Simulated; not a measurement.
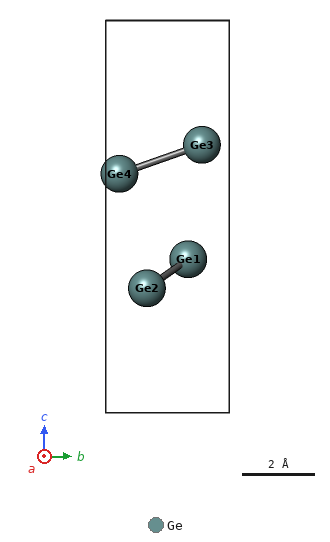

*The starting structure (ball-and-stick view of the cell of the calculation, with the vacuum cut short, along the a axis; atoms are numbered from 1 in the order of the input). An atom can appear more than once, as a periodic image.*

## Ge: geometry relaxation (part 1 of 2)

- system: Ge (slab, 4 atoms in the cell)
- method: DFT PBE+D3(BJ), scalar-relativistic, plane waves, PAW, PAW set soft_1, no spin polarisation

The input holds or restrains some coordinates. Forces given for the steps count only the free coordinates. Figures and captions count atoms from 1; the log counts them from 0 in places.

Input
```yaml
crystal:
  lattice:
    - [4.0226895311, 0.0, 0.0]
    - [-2.0113447656, 3.4837513255, 0.0]
    - [0.0, 0.0, 18.8685220517]
  atoms:
    - { symbol: Ge, position: [0.3333333333, 0.6666666667, 0.2818057865] }
    - { symbol: Ge, position: [0.6666666667, 0.3333333333, 0.2384924472] }
    - { symbol: Ge, position: [0.6666666667, 0.7777777778, 0.4526053652] }
    - { symbol: Ge, position: [0.3333333333, 1.1111111111, 0.4092884376] }
basis:
  ecutwfc: 420
kpoints:
  mp_grid: { grid: [9, 9, 1] }
hamiltonian:
  xc: pbe
  pseudopotentials: { kind: paw, paw: { folder: soft_1 } }
  dispersion: d3bj
scf:
  occupations: { method: gaussian, width: 0.1 }
output:
  forces: true
  eigenvalues: true
relax:
  adjacent_minimum: "off"
  f_tol: 0.003
  max_steps: 20
  constraints: [{ site: 1 }, { sites: [0, 2, 3], fix: xy }]
efield:
  axis: 3
  dipole_correction: true
  ramp_width: 0.04
```

Run as:
```bash
dft run input.yaml --threads 1 --pin off --max-ram 3072MiB --backend cpu --events-out ev --progress --plain --runs-dir out
```

Output
```
Engine: dft, aarch64-unknown-linux-gnu
Pseudopotentials: kind: paw
Pseudopotential: Ge, paw, valence charge 14, recommended cutoff 420 eV (normal), [file]
Functional definition: PBE
  parameter kappa = 0.804
  parameter beta = 0.06672455060314922
  exchange = pbe_x(kappa = kappa, mu = beta*pi^2/3)
  correlation = pbe_c(beta = beta)
Crystal: 4 atoms, lattice volume = 264.424 Å³
Basis set: ecut = 420 eV, 5223 PW (Γ), exchange–correlation on 54×54×256 points (8 copies of the dense FFT grid, shifted against one another)
Bands: 34, of which v1, the nominal top of the filled ones, is band 28 counted from 1 (27 counted from 0)
Symmetry: 1 space group operations
k-points: 41 of 81 (time reversal used)
Non-local potential: Ge, projectors of the file, l = 0: 2, l = 1: 2, l = 2: 3, l = 3: 1
PAW form: soft (Blöchl's): semilocal exchange-correlation on the pseudo side does not see the compensation charge
PAW one-centre angular grid: Ge, 590 points (default); XC on 64 Gauss nodes
Initial density: superposition of atomic densities (neutral atoms: chi_scale 0, normalization atom)
Initial wavefunctions: pseudopotential atomic-orbital guess
Functional: x = pbe(κ = 0.804, μ = 0.2195149727645171), c = pbe(β = 0.06672455060314922)
iter 1 solved again at ethr=1.64e-3 eV; its pass at ethr=3.10e-3 eV (dr2=9.19e-1 eV) is discarded
SCF iter   1: F=—  HF=-17179.403904 eV  |F-HF|=—  |Δ(HF+E_count)|=         —  Δρ=1.72e-2  dr2=9.28e-1  ethr=1.64e-3  p=0.000 e·Å  D=1.65e-6 V/Å  ΔV_dip=-0.00 eV  dr2_dipole=3.62e-9  V_vac-E_F(+/−)=5.69/5.69 eV  ⟨swp⟩=1.0  Hψ=7709  notcnv=0
efield: sawtooth ramp at fractional position 0.8255 (placed from the atoms, in the widest stretch of the axis that holds none; the zero of the levels goes with the place), width 0.0400; the density the first Hamiltonian is built on has a dipole p = 0.000 e·Å; the dipole correction subtracts the counter field D = 1.65e-6 V/Å, which shifts the + side's vacuum level by -0.00 eV against the − side's; the planar-averaged density in the ramp window peaks in size at 1.7e-6 e/Å³
preconditioner: auto → LDOS  [insulator: Δε(μ)=0.165 eV  Ē_g=21.922 eV  σ=0.100 eV  W_gap=0.50  n_scr=54 (ndim 8)  ℏωp=17.1 eV  f_vac=0.593  D(μ)=0.64/eV (n_scr^D=2)  ε∞_Penn≈1.6  β→1.0]
SCF iter   2: F=—  HF=-17179.284637 eV  |F-HF|=—  |Δ(HF+E_count)|=   1.19e-1  Δρ=5.41e-3  dr2=2.29e-1  ethr=1.64e-3  p=-0.000 e·Å  D=-6.74e-5 V/Å  ΔV_dip=0.00 eV  dr2_dipole=7.19e-8  V_vac-E_F(+/−)=4.12/4.12 eV  ⟨swp⟩=3.5  Hψ=3339  notcnv=0  defer=48
SCF iter   3: F=—  HF=-17179.246637 eV  |F-HF|=—  |Δ(HF+E_count)|=   3.80e-2  Δρ=2.22e-3  dr2=7.34e-2  ethr=4.09e-4  p=-0.000 e·Å  D=-5.12e-5 V/Å  ΔV_dip=0.00 eV  dr2_dipole=1.02e-6  V_vac-E_F(+/−)=4.67/4.67 eV  ⟨swp⟩=3.5  Hψ=2249  notcnv=0  defer=68
SCF iter   4: F=—  HF=-17179.233989 eV  |F-HF|=—  |Δ(HF+E_count)|=   1.26e-2  Δρ=6.59e-4  dr2=2.08e-3  ethr=1.31e-4  p=0.000 e·Å  D=4.04e-5 V/Å  ΔV_dip=-0.00 eV  dr2_dipole=1.42e-7  V_vac-E_F(+/−)=4.54/4.54 eV  ⟨swp⟩=2.0  Hψ=1777  notcnv=0  defer=68
SCF iter   5: F=—  HF=-17179.233323 eV  |F-HF|=—  |Δ(HF+E_count)|=   6.66e-4  Δρ=1.19e-4  dr2=8.28e-5  ethr=3.72e-6  p=-0.000 e·Å  D=-4.97e-6 V/Å  ΔV_dip=0.00 eV  dr2_dipole=6.22e-9  V_vac-E_F(+/−)=4.51/4.51 eV  ⟨swp⟩=3.0  Hψ=2492  notcnv=0  defer=68
SCF iter   6: F=—  HF=-17179.233303 eV  |F-HF|=—  |Δ(HF+E_count)|=   2.05e-5  Δρ=3.38e-5  dr2=4.53e-6  ethr=1.48e-7  p=0.000 e·Å  D=4.58e-6 V/Å  ΔV_dip=-0.00 eV  dr2_dipole=4.93e-9  V_vac-E_F(+/−)=4.50/4.50 eV  ⟨swp⟩=3.0  Hψ=2557  notcnv=0  defer=68
SCF iter   7: F=—  HF=-17179.233302 eV  |F-HF|=—  |Δ(HF+E_count)|=   7.37e-7  Δρ=9.66e-6  dr2=3.23e-7  ethr=8.09e-9  p=-0.000 e·Å  D=-2.73e-6 V/Å  ΔV_dip=0.00 eV  dr2_dipole=1.18e-10  V_vac-E_F(+/−)=4.50/4.50 eV  ⟨swp⟩=2.0  Hψ=2477  notcnv=0  defer=68
SCF iter   8: F=-17179.233302 eV  HF=-17179.233302 eV  |F-HF|=5.01e-8  |Δ(HF+E_count)|=   4.04e-7  Δρ=2.91e-6  dr2=2.18e-8  ethr=4.02e-10  p=-0.000 e·Å  D=-1.63e-6 V/Å  ΔV_dip=0.00 eV  dr2_dipole=1.68e-13  V_vac-E_F(+/−)=4.50/4.50 eV  ⟨swp⟩=13.1  Hψ=6166  notcnv=0
SCF 1 converged in 8 iterations: F = -17179.233302 eV  dr2 = 2.18e-8
  greatest PAW one-centre occupation: 0.998 electrons in one spin orbital (limit 2), on the Ge atom at site 2 (counted from 0), in its partial waves of l = 2
relax step   1: F+E_penalty+E_count = -17179.23330246 eV  Δ(F+E_penalty+E_count) = +0.000e0 eV  max|allowed force component| = 1.088e-1 eV/Å  Δτ_max = 0.0000 Å  (8 SCF iters, dr2 threshold 2.25e-7 eV, accepted)
Initial density: handed on by an earlier stage of this run
Initial wavefunctions: those handed on with the density
iter 1 solved again at ethr=3.75e-5 eV; its pass at ethr=3.10e-3 eV (dr2=2.10e-2 eV) is discarded
SCF iter   1: F=—  HF=-17179.249041 eV  |F-HF|=—  |Δ(HF+E_count)|=         —  Δρ=2.98e-3  dr2=2.06e-2  ethr=3.75e-5  p=-0.000 e·Å  D=-2.94e-6 V/Å  ΔV_dip=0.00 eV  dr2_dipole=1.46e-3  V_vac-E_F(+/−)=4.49/4.49 eV  ⟨swp⟩=1.9  Hψ=4802  notcnv=0  defer=68
efield: sawtooth ramp at fractional position 0.8255 (handed on by an earlier solve), width 0.0400; the density the first Hamiltonian is built on has a dipole p = -0.000 e·Å; the dipole correction subtracts the counter field D = -2.94e-6 V/Å, which shifts the + side's vacuum level by +0.00 eV against the − side's; the planar-averaged density in the ramp window peaks in size at 4.4e-7 e/Å³
preconditioner: auto → LDOS  [insulator: Δε(μ)=0.114 eV  Ē_g=21.945 eV  σ=0.100 eV  W_gap=0.58  n_scr=54 (ndim 8)  ℏωp=17.1 eV  f_vac=0.612  D(μ)=0.73/eV (n_scr^D=4)  ε∞_Penn≈1.6  β→1.0]
SCF iter   2: F=—  HF=-17179.251495 eV  |F-HF|=—  |Δ(HF+E_count)|=   2.45e-3  Δρ=1.51e-3  dr2=2.83e-2  ethr=3.67e-5  p=0.007 e·Å  D=4.87e-3 V/Å  ΔV_dip=-0.09 eV  dr2_dipole=3.84e-3  V_vac-E_F(+/−)=4.41/4.50 eV  ⟨swp⟩=2.0  Hψ=2653  notcnv=0  defer=68
SCF iter   3: F=—  HF=-17179.246562 eV  |F-HF|=—  |Δ(HF+E_count)|=   4.93e-3  Δρ=2.86e-4  dr2=6.20e-4  ethr=3.67e-5  p=-0.000 e·Å  D=-2.07e-4 V/Å  ΔV_dip=0.00 eV  dr2_dipole=6.31e-5  V_vac-E_F(+/−)=4.51/4.51 eV  ⟨swp⟩=2.2  Hψ=1894  notcnv=0  defer=68
SCF iter   4: F=—  HF=-17179.246514 eV  |F-HF|=—  |Δ(HF+E_count)|=   4.74e-5  Δρ=6.00e-5  dr2=1.81e-5  ethr=1.11e-6  p=0.000 e·Å  D=1.27e-5 V/Å  ΔV_dip=-0.00 eV  dr2_dipole=4.15e-6  V_vac-E_F(+/−)=4.50/4.50 eV  ⟨swp⟩=2.0  Hψ=1611  notcnv=0  defer=68
SCF iter   5: F=—  HF=-17179.246515 eV  |F-HF|=—  |Δ(HF+E_count)|=   5.71e-7  Δρ=2.00e-5  dr2=5.12e-6  ethr=3.23e-8  p=0.000 e·Å  D=1.80e-4 V/Å  ΔV_dip=-0.00 eV  dr2_dipole=1.40e-6  V_vac-E_F(+/−)=4.50/4.50 eV  ⟨swp⟩=2.2  Hψ=2152  notcnv=0  defer=68
SCF iter   6: F=-17179.246515 eV  HF=-17179.246515 eV  |F-HF|=1.13e-8  |Δ(HF+E_count)|=   4.36e-7  Δρ=6.78e-6  dr2=1.51e-7  ethr=1.32e-9  p=0.000 e·Å  D=7.61e-5 V/Å  ΔV_dip=-0.00 eV  dr2_dipole=2.08e-8  V_vac-E_F(+/−)=4.50/4.50 eV  ⟨swp⟩=10.2  Hψ=7001  notcnv=0
SCF 2 converged in 6 iterations: F = -17179.246515 eV  dr2 = 1.51e-7
  greatest PAW one-centre occupation: 0.998 electrons in one spin orbital (limit 2), on the Ge atom at site 1 (counted from 0), in its partial waves of l = 2
relax step   2: F+E_penalty+E_count = -17179.24651457 eV  Δ(F+E_penalty+E_count) = -1.321e-2 eV  max|allowed force component| = 2.288e-1 eV/Å  Δτ_max = 0.0938 Å  (6 SCF iters, dr2 threshold 7.40e-7 eV, accepted)
SCF iter   1: F=—  HF=-17179.277998 eV  |F-HF|=—  |Δ(HF+E_count)|=         —  Δρ=5.21e-3  dr2=6.05e-2  ethr=1.17e-3  p=0.000 e·Å  D=7.57e-5 V/Å  ΔV_dip=-0.00 eV  dr2_dipole=4.18e-3  V_vac-E_F(+/−)=4.45/4.45 eV  ⟨swp⟩=4.0  Hψ=3718  notcnv=0  defer=60
efield: sawtooth ramp at fractional position 0.8255 (handed on by an earlier solve), width 0.0400; the density the first Hamiltonian is built on has a dipole p = 0.000 e·Å; the dipole correction subtracts the counter field D = 7.57e-5 V/Å, which shifts the + side's vacuum level by -0.00 eV against the − side's; the planar-averaged density in the ramp window peaks in size at 6.3e-7 e/Å³
preconditioner: auto → LDOS  [metal: Δε(μ)=0.094 eV  Ē_g=22.005 eV  σ=0.100 eV  W_gap=0.49  n_scr=54 (ndim 8)  ℏωp=17.1 eV  f_vac=0.620  D(μ)=0.74/eV (n_scr^D=4)  β→1.0]
SCF iter   2: F=—  HF=-17179.284670 eV  |F-HF|=—  |Δ(HF+E_count)|=   6.67e-3  Δρ=2.53e-3  dr2=8.12e-2  ethr=1.08e-4  p=0.012 e·Å  D=8.33e-3 V/Å  ΔV_dip=-0.16 eV  dr2_dipole=1.19e-2  V_vac-E_F(+/−)=4.30/4.46 eV  ⟨swp⟩=2.5  Hψ=3079  notcnv=0  defer=67
SCF iter   3: F=—  HF=-17179.271352 eV  |F-HF|=—  |Δ(HF+E_count)|=   1.33e-2  Δρ=5.36e-4  dr2=4.94e-3  ethr=1.08e-4  p=-0.002 e·Å  D=-1.70e-3 V/Å  ΔV_dip=0.03 eV  dr2_dipole=7.50e-4  V_vac-E_F(+/−)=4.49/4.46 eV  ⟨swp⟩=2.1  Hψ=1869  notcnv=0  defer=67
SCF iter   4: F=—  HF=-17179.270647 eV  |F-HF|=—  |Δ(HF+E_count)|=   7.04e-4  Δρ=1.09e-4  dr2=9.45e-5  ethr=8.83e-6  p=-0.000 e·Å  D=-1.34e-4 V/Å  ΔV_dip=0.00 eV  dr2_dipole=2.20e-5  V_vac-E_F(+/−)=4.45/4.45 eV  ⟨swp⟩=2.0  Hψ=1496  notcnv=0  defer=67
SCF iter   5: F=—  HF=-17179.270561 eV  |F-HF|=—  |Δ(HF+E_count)|=   8.64e-5  Δρ=3.36e-5  dr2=1.43e-5  ethr=1.69e-7  p=0.000 e·Å  D=2.78e-4 V/Å  ΔV_dip=-0.01 eV  dr2_dipole=2.71e-6  V_vac-E_F(+/−)=4.45/4.46 eV  ⟨swp⟩=2.0  Hψ=2069  notcnv=0  defer=67
iter 6 did not close the SCF: its close was put off until two iterations running show no level that it waits for move by more than its bar (scf_convergence_deferred on its scf_iter line)
SCF iter   6: F=-17179.270558 eV  HF=-17179.270559 eV  |F-HF|=9.31e-7  |Δ(HF+E_count)|=   2.10e-6  Δρ=9.71e-6  dr2=9.59e-7  ethr=5.84e-9  p=0.000 e·Å  D=1.24e-4 V/Å  ΔV_dip=-0.00 eV  dr2_dipole=2.63e-7  V_vac-E_F(+/−)=4.45/4.45 eV  ⟨swp⟩=11.5  Hψ=6690  notcnv=0
iter 7 did not close the SCF: its close was put off until two iterations running show no level that it waits for move by more than its bar (scf_convergence_deferred on its scf_iter line)
SCF iter   7: F=-17179.270559 eV  HF=-17179.270559 eV  |F-HF|=2.52e-8  |Δ(HF+E_count)|=   3.60e-8  Δρ=2.43e-6  dr2=1.96e-8  ethr=1.71e-9  p=0.000 e·Å  D=1.46e-4 V/Å  ΔV_dip=-0.00 eV  dr2_dipole=2.21e-9  V_vac-E_F(+/−)=4.45/4.45 eV  ⟨swp⟩=4.1  Hψ=4617  notcnv=0
SCF iter   8: F=-17179.270559 eV  HF=-17179.270559 eV  |F-HF|=5.41e-9  |Δ(HF+E_count)|=   3.19e-8  Δρ=6.95e-7  dr2=2.39e-9  ethr=3.51e-11  p=0.000 e·Å  D=1.43e-4 V/Å  ΔV_dip=-0.00 eV  dr2_dipole=5.11e-10  V_vac-E_F(+/−)=4.45/4.45 eV  ⟨swp⟩=2.2  Hψ=3968  notcnv=0
SCF 3 converged in 8 iterations: F = -17179.270559 eV  dr2 = 2.39e-9
relax step   3: F+E_penalty+E_count = -17179.27055876 eV  Δ(F+E_penalty+E_count) = -2.404e-2 eV  max|allowed force component| = 2.415e-1 eV/Å  Δτ_max = 0.1673 Å  (8 SCF iters, dr2 threshold 3.27e-6 eV, accepted)
SCF iter   1: F=—  HF=-17179.286889 eV  |F-HF|=—  |Δ(HF+E_count)|=         —  Δρ=2.52e-3  dr2=1.31e-2  ethr=2.27e-4  p=0.000 e·Å  D=1.41e-4 V/Å  ΔV_dip=-0.00 eV  dr2_dipole=1.08e-3  V_vac-E_F(+/−)=4.42/4.42 eV  ⟨swp⟩=3.9  Hψ=3132  notcnv=0  defer=68
efield: sawtooth ramp at fractional position 0.8255 (handed on by an earlier solve), width 0.0400; the density the first Hamiltonian is built on has a dipole p = 0.000 e·Å; the dipole correction subtracts the counter field D = 1.41e-4 V/Å, which shifts the + side's vacuum level by -0.00 eV against the − side's; the planar-averaged density in the ramp window peaks in size at 1.8e-6 e/Å³
preconditioner: auto → LDOS  [metal: Δε(μ)=0.049 eV  Ē_g=21.926 eV  σ=0.100 eV  W_gap=0.27  n_scr=54 (ndim 8)  ℏωp=17.1 eV  f_vac=0.618  D(μ)=0.94/eV (n_scr^D=4)  β→1.0]
SCF iter   2: F=—  HF=-17179.286956 eV  |F-HF|=—  |Δ(HF+E_count)|=   6.67e-5  Δρ=9.17e-4  dr2=9.72e-3  ethr=2.34e-5  p=-0.006 e·Å  D=-4.36e-3 V/Å  ΔV_dip=0.08 eV  dr2_dipole=2.22e-3  V_vac-E_F(+/−)=4.42/4.34 eV  ⟨swp⟩=2.0  Hψ=3035  notcnv=0  defer=67
SCF iter   3: F=—  HF=-17179.285541 eV  |F-HF|=—  |Δ(HF+E_count)|=   1.42e-3  Δρ=2.73e-4  dr2=1.27e-3  ethr=1.73e-5  p=0.002 e·Å  D=1.19e-3 V/Å  ΔV_dip=-0.02 eV  dr2_dipole=3.42e-4  V_vac-E_F(+/−)=4.40/4.42 eV  ⟨swp⟩=2.0  Hψ=1619  notcnv=0  defer=67
SCF iter   4: F=—  HF=-17179.285395 eV  |F-HF|=—  |Δ(HF+E_count)|=   1.46e-4  Δρ=7.50e-5  dr2=3.77e-5  ethr=2.27e-6  p=-0.000 e·Å  D=-1.77e-4 V/Å  ΔV_dip=0.00 eV  dr2_dipole=5.30e-6  V_vac-E_F(+/−)=4.40/4.40 eV  ⟨swp⟩=2.0  Hψ=1494  notcnv=0  defer=67
SCF iter   5: F=-17179.285386 eV  HF=-17179.285386 eV  |F-HF|=5.81e-7  |Δ(HF+E_count)|=   8.39e-6  Δρ=1.47e-5  dr2=9.97e-7  ethr=6.74e-8  p=-0.000 e·Å  D=-2.67e-4 V/Å  ΔV_dip=0.01 eV  dr2_dipole=4.53e-8  V_vac-E_F(+/−)=4.40/4.40 eV  ⟨swp⟩=10.5  Hψ=6414  notcnv=0
SCF 4 converged in 5 iterations: F = -17179.285386 eV  dr2 = 9.97e-7
relax step   4: F+E_penalty+E_count = -17179.28538577 eV  Δ(F+E_penalty+E_count) = -1.483e-2 eV  max|allowed force component| = 5.145e-2 eV/Å  Δτ_max = 0.0765 Å  (5 SCF iters, dr2 threshold 5.83e-5 eV, accepted)
```

Run time: a run of the PBE+D3(BJ) relaxation behind this (4 atoms in its input) needed 3.8 min on one thread of Arm Neoverse V2, with a peak memory of 0.57 GiB. The host was shared, and the program was a development build.
